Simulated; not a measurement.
# Lattice dynamics of AlCo3C (Pm-3m)

Aim: the phonons of AlCo3C (Pm-3m) at a cell relaxed beforehand at this level. After the zone centre comes a 4×4×4 q mesh on a 12×12×12 k mesh.

Calculated with an electronic-structure code; DFT PBEsol, scalar-relativistic, plane waves, PAW; PAW set soft_1.

**1. Starting point**

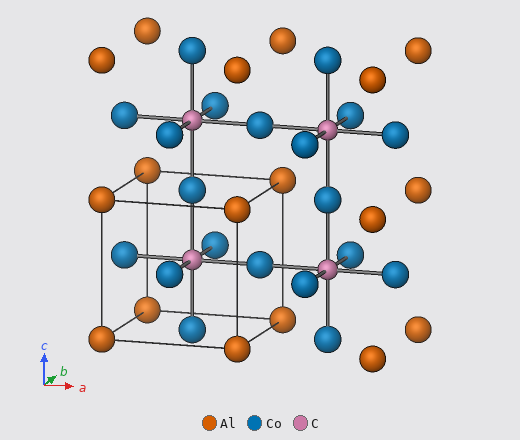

Start, viewed from a free direction; aluminium orange, cobalt blue, carbon pink. 2×1×2 cells are drawn. Some periodic images of atoms are drawn too.

**2. Modes at Γ**

The cell comes from relaxations at this level that are not shown. The zone centre comes first: it holds the modes that light can see, as far as symmetry allows. No field response is asked, since the mesh shows no gap.

Contents of input.yaml:

```yaml
crystal:
  lattice:
    - [3.6781870481, 0.0, 0.0]
    - [0.0, 3.6781870481, 0.0]
    - [0.0, 0.0, 3.6781870481]
  atoms:
    - { symbol: Al, position: [0.0, 0.0, 0.0] }
    - { symbol: Co, position: [0.0, 0.5, 0.5] }
    - { symbol: Co, position: [0.5, 0.0, 0.5] }
    - { symbol: Co, position: [0.5, 0.5, 0.0] }
    - { symbol: C, position: [0.5, 0.5, 0.5] }
kpoints:
  mp_grid: { grid: [12, 12, 12] }
hamiltonian:
  xc: pbesol
  pseudopotentials: { kind: paw, paw: { folder: soft_1 }, xc_functional: pbe }
scf:
  occupations: { method: methfessel_paxton, width: 0.2 }
output:
  eigenvalues: true
phonons:
  method: dfpt
```

Command:

```
> dft run input.yaml --threads 4 --pin off --max-ram 10240MiB --backend cpu --events-out ev --progress --plain --runs-dir out
```

Numbers of over 12 decimals in the logs are rounded to 6 here.

The log of the run:

```text
zone centre: on kpoints.mp_grid the ground state, and the responses unless they are solved on pairs of k-points, stand on 343 of the mesh's 1728 k-points, reduced under 8 symmetry operations, with k and −k counted as one. Each operation leaves every solved displacement unchanged or reverses it
Engine: dft, aarch64-unknown-linux-gnu
Pseudopotentials: kind: paw
Pseudopotential: Al, paw, valence charge 3, recommended cutoff 420 eV (normal), soft_1/Al.paw
Pseudopotential: Co, paw, valence charge 17, recommended cutoff 420 eV (normal), soft_1/Co.paw
Pseudopotential: C, paw, valence charge 4, recommended cutoff 420 eV (normal), soft_1/C.paw
Functional definition: PBEsol
  exchange = pbesol_x
  correlation = pbesol_c
Crystal: 5 atoms, lattice volume = 49.762 Å³
Basis set: ecut = 420 eV, 949 PW (Γ), exchange–correlation on 50×50×50 points (8 copies of the dense FFT grid, shifted against one another)
Bands: 35, of which v1, the nominal top of the filled ones, is band 29 counted from 1 (28 counted from 0)
Symmetry: 48 space group operations
k-points: 343 of 1728 (irreducible under 8 space group operations)
Non-local potential: Al, projectors of the file, l = 0: 2, l = 1: 2, l = 2: 1
Non-local potential: Co, projectors of the file, l = 0: 3, l = 1: 2, l = 2: 3, l = 3: 1
Non-local potential: C, projectors of the file, l = 0: 2, l = 1: 2, l = 2: 1
PAW form: soft (Blöchl's): semilocal exchange-correlation on the pseudo side does not see the compensation charge
PAW frozen core: Al, regenerated for the run's functional, and the local potential with it (the file was generated under x = pbe(κ = 0.804, μ = 0.219515), c = pbe(β = 0.066725))
PAW frozen core: Co, regenerated for the run's functional, and the local potential with it (the file was generated under x = pbe(κ = 0.804, μ = 0.219515), c = pbe(β = 0.066725))
PAW frozen core: C, regenerated for the run's functional, and the local potential with it (the file was generated under x = pbe(κ = 0.804, μ = 0.219515), c = pbe(β = 0.066725))
PAW one-centre angular grid: Al, 110 points (default); XC on 64 Gauss nodes
PAW one-centre angular grid: Co, 590 points (default); XC on 64 Gauss nodes
PAW one-centre angular grid: C, 110 points (default); XC on 64 Gauss nodes
Initial density: superposition of atomic densities (chi_scale 0.1, normalization cell, long waves kept (reshape's long-wave potential 0.01 eV rms))
Initial wavefunctions: pseudopotential atomic-orbital guess
Functional: x = pbesol(κ = 0.804, μ = 0.123457), c = pbesol(β = 0.046)
SCF iter   1: F=—  HF=-16052.314542 eV  |F-HF|=—  |Δ(HF+E_count)|=         —  Δρ=7.14e-2  dr2=2.52e0  ethr=3.10e-3  ⟨swp⟩=4.4  Hψ=38821  notcnv=0
preconditioner: auto → Kerker (q_TF=auto, 2.799 Å⁻¹)  [metal: Δε(μ)=0.051 eV  Ē_g=6.678 eV  σ=0.200 eV  W_gap=0.21  n_scr=18 (ndim 8)  ℏωp=30.7 eV  f_vac=0.000  D(μ)=1.66/eV (n_scr^D=18)]
SCF iter   2: F=—  HF=-16052.007435 eV  |F-HF|=—  |Δ(HF+E_count)|=   3.07e-1  S|Δr|=    0.00e0  Δρ=3.70e-2  dr2=1.13e0  ethr=3.10e-3  ⟨swp⟩=2.0  Hψ=16252  notcnv=0  defer=102
SCF iter   3: F=—  HF=-16051.700828 eV  |F-HF|=—  |Δ(HF+E_count)|=   3.07e-1  S|Δr|=    0.00e0  Δρ=1.11e-2  dr2=1.41e-1  ethr=1.94e-3  ⟨swp⟩=2.0  Hψ=19076  notcnv=0  defer=102
SCF iter   4: F=—  HF=-16051.665421 eV  |F-HF|=—  |Δ(HF+E_count)|=   3.54e-2  S|Δr|=    0.00e0  Δρ=7.88e-3  dr2=1.98e-2  ethr=2.44e-4  ⟨swp⟩=1.3  Hψ=14958  notcnv=0  defer=96
SCF iter   5: F=—  HF=-16051.661059 eV  |F-HF|=—  |Δ(HF+E_count)|=   4.36e-3  S|Δr|=    0.00e0  Δρ=2.10e-3  dr2=3.29e-3  ethr=3.42e-5  ⟨swp⟩=2.0  Hψ=16674  notcnv=0  defer=96
SCF iter   6: F=—  HF=-16051.659534 eV  |F-HF|=—  |Δ(HF+E_count)|=   1.52e-3  S|Δr|=    0.00e0  Δρ=3.83e-4  dr2=5.87e-5  ethr=5.67e-6  ⟨swp⟩=2.0  Hψ=17298  notcnv=0  defer=96
SCF iter   7: F=—  HF=-16051.659535 eV  |F-HF|=—  |Δ(HF+E_count)|=   1.02e-6  S|Δr|=    0.00e0  Δρ=2.61e-4  dr2=2.50e-5  ethr=1.01e-7  ⟨swp⟩=2.0  Hψ=22009  notcnv=0  defer=96
SCF iter   8: F=—  HF=-16051.659531 eV  |F-HF|=—  |Δ(HF+E_count)|=   4.26e-6  S|Δr|=    0.00e0  Δρ=3.47e-5  dr2=5.96e-7  ethr=4.30e-8  ⟨swp⟩=2.1  Hψ=13728  notcnv=0  defer=96
SCF iter   9: F=—  HF=-16051.659534 eV  |F-HF|=—  |Δ(HF+E_count)|=   2.44e-6  S|Δr|=    0.00e0  Δρ=8.38e-6  dr2=3.49e-8  ethr=1.03e-9  ⟨swp⟩=2.0  Hψ=15657  notcnv=0  defer=96
SCF iter  10: F=—  HF=-16051.659534 eV  |F-HF|=—  |Δ(HF+E_count)|=   8.47e-9  S|Δr|=    0.00e0  Δρ=1.64e-6  dr2=9.59e-10  ethr=6.03e-11  ⟨swp⟩=2.1  Hψ=15165  notcnv=0  defer=96
SCF iter  11: F=—  HF=-16051.659534 eV  |F-HF|=—  |Δ(HF+E_count)|=  2.56e-10  S|Δr|=    0.00e0  Δρ=2.71e-7  dr2=2.47e-11  ethr=1.65e-12  ⟨swp⟩=2.4  Hψ=18605  notcnv=0  defer=96
SCF iter  12: F=-16051.659534 eV  HF=-16051.659534 eV  |F-HF|=1.82e-12  |Δ(HF+E_count)|=  1.82e-12  S|Δr|=    0.00e0  Δρ=6.63e-8  dr2=1.38e-12  ethr=1.00e-12  ⟨swp⟩=7.2  Hψ=57281  notcnv=0
SCF 1 converged in 12 iterations: F = -16051.659534 eV  dr2 = 1.38e-12
  greatest PAW one-centre occupation: 1.001 electrons in one spin orbital (limit 2), on the Co atom at site 3 (counted from 0), in its partial waves of l = 1
DFPT response loops at Γ: preconditioner auto → Kerker (q_TF=auto, 2.799 Å⁻¹) (partly filled bands, converged f_vac=0.002); β = 1.00, the filter's whole step (`scf.mixing.beta` (0.50) is not read by the response loops under this deck's `scf.mixing.preconditioner`; to damp them name `kerker` or `kerker_dos`, under which they read `scf.mixing.beta`, and type it under 1.00, their step now; both keys bind the ground state too); Broyden in place of MSR1
SCF converged after 12 iterations
Stability not checked: this state was not tested for a lower state beside it, because cold or Methfessel-Paxton smearing, or corrected tetrahedra, fill the levels in a way that the test cannot read (fill_not_monotonic; see scf.lower_state_search)
Free energy (F): -16051.659534 eV
Harris-Foulkes:  -16051.659534 eV  (|F-HF|=1.82e-12)
Internal energy: -16051.672359 eV  (E = F + TS)
E sigma→0 (E₀):  -16051.662740 eV
Entropy (-TS):   0.012825 eV (2.565 meV/atom)
Fermi energy:    16.524290 eV
--- Per-component energies (eV) ---
  E_band       = -784.560766
  E_kinetic    = 1000.942146
  E_local      = -9939.129552  (includes V_loc(G=0)·N_el)
  E_nonlocal   = 1352.966683
  E_hartree    = 4471.412149
  E_xc         = -363.977097
  E_vxc        = -448.866900  (∫ρ·V_xc dr)
  E_paw        = -5180.074512  (= ΣΔE_a)
  E_vpaw       = -1693.297369  (= ΣTr[D̂ρ^β])
  E_aug_tail   = -0.000020  (compensation charges beyond the density's cutoff)
  E_ewald      = -7394.417654
  E_core_change = 0.605498  (= ΣΔE_core)
  E_smearing   = 0.012825  (= −TS)
  E_closure    = -0.000000  (closes the sum)
  Σ components = -16051.659534   (vs F -16051.659534, Δ=0.00e0)
--- Band table (eV; the first three rows and the last of 343) ---
  k-point 0: bands = [... 25 lower, 15.3824, 15.3824, 16.3738, 16.3738, 16.3738, 16.6726, 20.0134, 20.0134, ... 2 higher]
  k-point 1: bands = [... 25 lower, 15.3823, 15.3823, 16.3739, 16.4126, 16.4126, 16.6386, 19.7485, 20.0928, ... 2 higher]
  k-point 2: bands = [... 25 lower, 15.3789, 15.3789, 16.3741, 16.5315, 16.5315, 16.5379, 19.5920, 20.3121, ... 2 higher]
  k-point 342: bands = [... 25 lower, 14.4893, 15.8129, 15.8129, 16.4122, 16.4122, 16.4122, 18.5851, 18.5851, ... 2 higher]
--- Phonons (Γ-DFPT): 4 representative perturbations + reference, on 343 of 1728 k-points (Σ response iterations 12) ---
  k mesh reduced under 8 symmetry operations, with k and −k counted as one. Each operation leaves every solved displacement unchanged or reverses it
  ASR residual: 1.769e-5 → 0.000e0 eV/Å²; symmetrization residual: 9.280e-7 eV/Å²
  ASR residual per site (eV/Å²): 8.52e-7 1.21e-5 1.21e-5 1.21e-5 1.77e-5
  Γ frequencies (cm⁻¹): 0.00 0.00 0.00 189.02 189.02 189.02 212.09 212.09 212.09 264.51 264.51 264.51 663.51 663.51 663.51
  non-analytic LO–TO correction: not included (Born effective charges unavailable; polar crystals: no LO–TO splitting at Γ)
```

Wall time 74 s (4 threads of Arm Neoverse V2, shared host); peak memory 2.2 GiB; 4.6 min of CPU time.

In the SCF lines HF is the Harris–Foulkes energy and dr2 the Hartree energy of the density residual, in eV; the loop may stop once dr2 is under the threshold and the program's other checks hold. Hψ counts applications of the Hamiltonian.

This run has no spin polarisation, although Co can carry a moment.

This step gave:

| Item | Value |
| --- | --- |
| volume per atom | 9.952 Å³ |
| gap on the k-mesh | 0 eV |
| sum-rule residual before enforcement | 1.77e-5 eV/Å² |
| point group | m-3m |
| highest optical mode at the zone centre (no LO-TO term) | 663.5 cm⁻¹ |
| lowest optical zone-centre mode | 189.0 cm⁻¹ |

Patterns of degenerate modes are one choice out of their space. Modes at Γ, with each element's share of the kinetic energy:

```csv
mode,frequency (cm⁻¹),symmetry,Al %,Co %,C %
1,0.0,acoustic,13,82,6
2,0.0,acoustic,12,82,6
3,0.0,acoustic,13,82,6
4,189.0,T2u,0,100,0
5,189.0,T2u,0,100,0
6,189.0,T2u,0,100,0
7,212.1,T1u,5,80,15
8,212.1,T1u,5,80,15
9,212.1,T1u,5,80,15
10,264.5,T1u,82,18,0
11,264.5,T1u,82,18,0
12,264.5,T1u,82,18,0
13,663.5,T1u,0,21,79
14,663.5,T1u,0,21,79
15,663.5,T1u,0,21,79
```

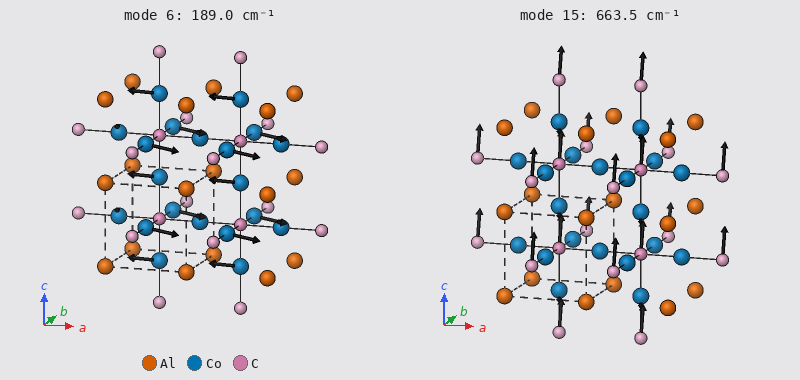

Displacement patterns of modes 6 and 15 at Γ; arrows are exaggerated. 2×1×2 cells are drawn. Some periodic images of atoms are drawn too.

Before it was imposed, the acoustic sum rule was missed by 1.8e-5 eV/Å². Small misses are needed for a sound result but don't prove that mesh and cutoff are converged. The lowest optical mode is real, 189 cm⁻¹.

[end of part 1 of 2]

[Logs are printed without paths, hosts, clocks, repeated set-up lines and the standing remarks that a program may print on its own settings, such as how far it seeks lower states.]

[Hosts, paths, dates, database ids (printed as entryN), source tags and the programs' standing remarks are cut or masked in the printed files.]
